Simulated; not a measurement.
# Single-point calculation of SrC₂

The run: single-point calculation of SrC₂ (I4/mmm, 3 atoms in the cell). Method and program: DFT, PBE, plane waves, PAW, no spin polarisation.

The structure was built on a prototype by a generator; it need not be a known phase.

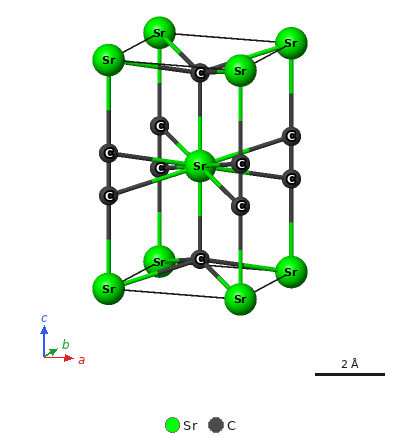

The structure as given in the input (ball-and-stick view of the cell 2 times as large as that of the calculation, set on its symmetry axes, seen slightly off an axis). An atom can appear more than once, as a periodic image. Near neighbours in the periodic cell (some may lie outside the picture): Sr has 10 C at 2.77 to 2.97 Å; C has 1 C at 1.26 Å and 5 Sr at 2.77 to 2.97 Å.

**The input**
```yaml
crystal:
  lattice:
    - [-2.053261258778, 2.053261258778, 3.395819828391]
    - [2.053261258778, -2.053261258778, 3.395819828391]
    - [2.053261258778, 2.053261258778, -3.395819828391]
  atoms:
    - { symbol: Sr, position: [-1.698938581426e-19, -1.698938581426e-19, -4.250604488409e-35] }
    - { symbol: C, position: [0.4071875922422, 0.4071875922422, -4.503272133334e-35] }
    - { symbol: C, position: [0.5928124077578, 0.5928124077578, 7.550093371012e-35] }
basis:
  ecutwfc: 420
  ecutrho_ratio: 4
kpoints:
  mp_grid: { grid: [5, 5, 5] }
hamiltonian:
  xc: pbe
scf:
  occupations: { method: tetrahedron_uncorrected }
output:
  forces: true
  stress: true
  write_density: true
  write_potential: true
  elf: true
  volumetric_format: npy
```

Hardware: 4 threads of Arm Neoverse V1, 24 GiB of memory available, shared host.

Command:
```bash
dft run input.yaml --threads 4 --pin off --max-ram 8192MiB --backend cpu --events-out ev --progress --plain --runs-dir out
```

**The program's output**
```
Engine: dft, aarch64-unknown-linux-gnu
Pseudopotentials: kind: paw
Pseudopotential: Sr, paw, valence charge 10, recommended cutoff 420 eV (normal), Sr.paw
Pseudopotential: C, paw, valence charge 4, recommended cutoff 420 eV (normal), C.paw
Functional definition: PBE
  parameter kappa = 0.804
  parameter beta = 0.06672455060314922
  exchange = pbe_x(kappa = kappa, mu = beta*pi^2/3)
  correlation = pbe_c(beta = beta)
Crystal: 3 atoms, lattice volume = 57.265 Å³
Basis set: ecut = 420 eV, 1143 PW (Γ), exchange–correlation on 60×60×60 points (8 copies of the dense FFT grid, shifted against one another)
Bands: 13, of which v1, the nominal top of the filled ones, is band 9 counted from 1 (8 counted from 0)
Symmetry: 16 space group operations
Space group: I4/mmm (ITA 139), of the structure as read, at distance tolerance 3.9e-5 Å
k-points: 18 of 125
Non-local potential: Sr, projectors of the file, l = 0: 3, l = 1: 2, l = 2: 2
Non-local potential: C, projectors of the file, l = 0: 2, l = 1: 2, l = 2: 1
PAW form: soft (Blöchl's): semilocal exchange-correlation on the pseudo side does not see the compensation charge
PAW one-centre angular grid: Sr, 110 points (default); XC on 64 Gauss nodes
PAW one-centre angular grid: C, 110 points (default); XC on 64 Gauss nodes
Initial density: superposition of atomic densities (neutral atoms: chi_scale 0, normalization atom), corrected by the library's trained network
Initial wavefunctions: pseudopotential atomic-orbital guess
Functional: x = pbe(κ = 0.804, μ = 0.2195149727645171), c = pbe(β = 0.06672455060314922)
SCF iter   1: F=—  HF=-4046.042024 eV  |F-HF|=—  |Δ(HF+E_count)|=         —  Δρ=2.05e-3  dr2=1.99e-3  ethr=1.77e-3  ⟨swp⟩=7.8  Hψ=1736  notcnv=0
preconditioner: auto → none  [insulator: Δε(μ)=1.805 eV  Ē_g=13.817 eV  n_scr=14 (ndim 8)  ℏωp=19.6 eV  f_vac=0.000  ε∞_Penn≈3.0]
SCF iter   2: F=—  HF=-4046.045757 eV  |F-HF|=—  |Δ(HF+E_count)|=   3.73e-3  Δρ=1.22e-3  dr2=8.98e-4  ethr=1.10e-5  ⟨swp⟩=3.1  Hψ=677  notcnv=0
SCF iter   3: F=—  HF=-4046.045948 eV  |F-HF|=—  |Δ(HF+E_count)|=   1.91e-4  Δρ=6.38e-4  dr2=9.15e-5  ethr=4.99e-6  ⟨swp⟩=2.2  Hψ=381  notcnv=0
SCF iter   4: F=—  HF=-4046.046455 eV  |F-HF|=—  |Δ(HF+E_count)|=   5.07e-4  Δρ=1.72e-4  dr2=3.06e-5  ethr=5.08e-7  ⟨swp⟩=4.0  Hψ=560  notcnv=0
SCF iter   5: F=—  HF=-4046.046446 eV  |F-HF|=—  |Δ(HF+E_count)|=   8.91e-6  Δρ=6.93e-5  dr2=5.01e-6  ethr=1.70e-7  ⟨swp⟩=2.6  Hψ=371  notcnv=0
SCF iter   6: F=—  HF=-4046.046445 eV  |F-HF|=—  |Δ(HF+E_count)|=   1.44e-6  Δρ=2.14e-5  dr2=4.48e-7  ethr=2.78e-8  ⟨swp⟩=2.7  Hψ=390  notcnv=0
SCF iter   7: F=-4046.046445 eV  HF=-4046.046445 eV  |F-HF|=8.57e-9  |Δ(HF+E_count)|=   1.24e-7  Δρ=3.10e-6  dr2=1.07e-8  ethr=5.56e-10  ⟨swp⟩=10.8  Hψ=1627  notcnv=0
SCF 1 converged in 7 iterations: F = -4046.046445 eV  dr2 = 1.07e-8
  greatest PAW one-centre occupation: 0.987 electrons in one spin orbital (limit 2), on the Sr atom at site 0 (counted from 0), in its partial waves of l = 0
SCF converged after 7 iterations
Free energy (F): -4046.046445 eV
Harris-Foulkes:  -4046.046445 eV  (|F-HF|=8.57e-9)
Internal energy: -4046.046445 eV  (E = F + TS)
E sigma→0 (E₀):  -4046.046445 eV
Fermi energy:    4.726400 eV
--- Per-component energies (eV) ---
  E_band       = -111.331908
  E_kinetic    = 417.814277
  E_local      = -905.478084  (includes V_loc(G=0)·N_el)
  E_nonlocal   = 258.398893
  E_hartree    = 224.953434
  E_xc         = -268.056038
  E_vxc        = -278.962901  (∫ρ·V_xc dr)
  E_paw        = -2892.324706  (= ΣΔE_a)
  E_vpaw       = -53.010351  (= ΣTr[D̂ρ^β])
  E_aug_tail   = 0.000012  (compensation charges beyond the density's cutoff)
  E_ewald      = -881.354234
  E_smearing   = -0.000000  (= −TS)
  E_closure    = 0.000000  (closes the sum)
  Σ components = -4046.046445   (vs F -4046.046445, Δ=0.00e0)
--- Forces (eV/Å), atoms counted from 1 ---
  atom   1  Sr    -0.00000000     0.00000000     0.00000000
  atom   2  C      0.00000000     0.00000000     0.00158068
  atom   3  C      0.00000000     0.00000000    -0.00158068
  max |Σ_I F_I| component: 2.78e-17 eV/Å
--- Stress (GPa, compression-positive) ---
        0.485925      -0.000000       0.000000
       -0.000000       0.485925       0.000000
        0.000000      -0.000000       0.494671
  P = ⅓ Tr σ = 0.4888 GPa (4.888 kbar)
--- Band table (eV; the first three rows and the last of 18) ---
  k-point 0: bands = ["-28.4727", "-10.4607", "-10.4607", "-10.3529", "-7.6369", "2.3271", "2.6024", "3.9004", "3.9004", "8.2433", "8.2433", "9.3750", "10.1044"]
  k-point 1: bands = ["-28.4641", "-10.6203", "-10.5110", "-10.3746", "-7.3941", "2.1002", "2.4152", "3.6073", "3.7229", "7.4307", "9.5876", "10.6571", "10.9950"]
  k-point 2: bands = ["-28.4504", "-10.6927", "-10.5919", "-10.4110", "-7.4202", "1.9098", "2.6880", "3.5945", "3.8785", "6.5177", "10.9634", "11.9796", "12.9813"]
  k-point 17: bands = ["-28.4582", "-10.6286", "-10.5379", "-10.4935", "-7.3562", "1.1241", "3.0385", "3.3653", "4.5766", "8.9224", "10.9307", "11.5080", "11.6126"]
```

**File rho_z.tsv**
```
# z_ang	rho[e/angstrom^3]
# format = dft-planar-average/11
# lattice	-2.053261259	2.053261259	3.395819828
# lattice	2.053261259	-2.053261259	3.395819828
# lattice	2.053261259	2.053261259	-3.395819828
# sites	3
# site	38	-0.000000000	-0.000000000	-0.000000000
# site	6	-0.000000000	-0.000000000	2.765471399
# site	6	0.000000000	0.000000000	4.026168258
0.000000	6.852680e-1
0.148935	6.753774e-1
0.297869	6.456887e-1
0.446804	5.966111e-1
0.595738	5.302063e-1
0.744673	4.514221e-1
0.893607	3.680143e-1
1.042542	2.885567e-1
1.191477	2.197009e-1
1.340411	1.646038e-1
1.489346	1.232416e-1
1.638280	9.376601e-2
1.787215	7.378348e-2
1.936149	6.112306e-2
2.085084	5.417105e-2
2.234019	5.196048e-2
2.382953	5.417105e-2
2.531888	6.112306e-2
2.680822	7.378348e-2
2.829757	9.376601e-2
2.978691	1.232416e-1
3.127626	1.646038e-1
3.276561	2.197009e-1
3.425495	2.885567e-1
3.574430	3.680143e-1
3.723364	4.514221e-1
3.872299	5.302063e-1
4.021233	5.966111e-1
4.170168	6.456887e-1
4.319103	6.753774e-1
```

**File v_z.tsv**
```
# z_ang	v_es[eV]	v_tot[eV]
# format = dft-planar-average/11
# xc	pbe
# density_cutoff_ev	1680
# datasets	Sr=:simpson_from_first_knot:soft	C=:simpson_from_first_knot:soft
# lattice	-2.053261259	2.053261259	3.395819828
# lattice	2.053261259	-2.053261259	3.395819828
# lattice	2.053261259	2.053261259	-3.395819828
# sites	3
# site	38	-0.000000000	-0.000000000	-0.000000000
# site	6	-0.000000000	-0.000000000	2.765471399
# site	6	0.000000000	0.000000000	4.026168258
0.000000	-1.122282e1	-2.378625e1
0.148935	-1.067989e1	-2.315911e1
0.297869	-9.140580e0	-2.136344e1
0.446804	-6.836686e0	-1.865103e1
0.595738	-4.072109e0	-1.537111e1
0.744673	-1.191645e0	-1.188904e1
0.893607	1.441152e0	-8.580623e0
1.042542	3.541612e0	-5.766869e0
1.191477	5.053625e0	-3.530635e0
1.340411	6.106596e0	-1.761955e0
1.489346	6.834062e0	-3.724925e-1
1.638280	7.346087e0	7.150291e-1
1.787215	7.713945e0	1.555639e0
1.936149	7.961927e0	2.114358e0
2.085084	8.100649e0	2.369387e0
2.234019	8.144935e0	2.426659e0
2.382953	8.100649e0	2.369387e0
2.531888	7.961927e0	2.114358e0
2.680822	7.713945e0	1.555639e0
2.829757	7.346087e0	7.150291e-1
2.978691	6.834062e0	-3.724925e-1
3.127626	6.106596e0	-1.761955e0
3.276561	5.053625e0	-3.530635e0
3.425495	3.541612e0	-5.766869e0
3.574430	1.441152e0	-8.580623e0
3.723364	-1.191645e0	-1.188904e1
3.872299	-4.072109e0	-1.537111e1
4.021233	-6.836686e0	-1.865103e1
4.170168	-9.140580e0	-2.136344e1
4.319103	-1.067989e1	-2.315911e1
```

**Results in brief**

| quantity | value |
| --- | --- |
| outcome | converged |
| space group (tolerance 0.01 Å) | I4/mmm (139) |
| electrons treated | 18 |
| free energy | −4046.0464 eV |
| Fermi energy | 4.726 eV |
| gap on the k-point mesh | 1.79 eV |
| pressure | 0.49 GPa |
| largest force (length of the vector) | 0.002 eV/Å |
| peak memory | 0.29 GiB |

**Remarks**

Settings chosen away from the usual ones: scf.occupations.width = null, scf.occupations.method = "tetrahedron_uncorrected", kpoints.mp_grid.grid = [5, 5, 5]. These settings are looser than, or depart from, a standard set-up, so the numbers are not reference values for this system. So coarse a mesh can miss the band edges, so the true gap of this method can be much smaller, or zero.

Run time: the run behind this (3 atoms in its input) took 0.44 s of wall time on 4 threads of Arm Neoverse V1. The machine was shared, so the time is rough. The program was a development build.
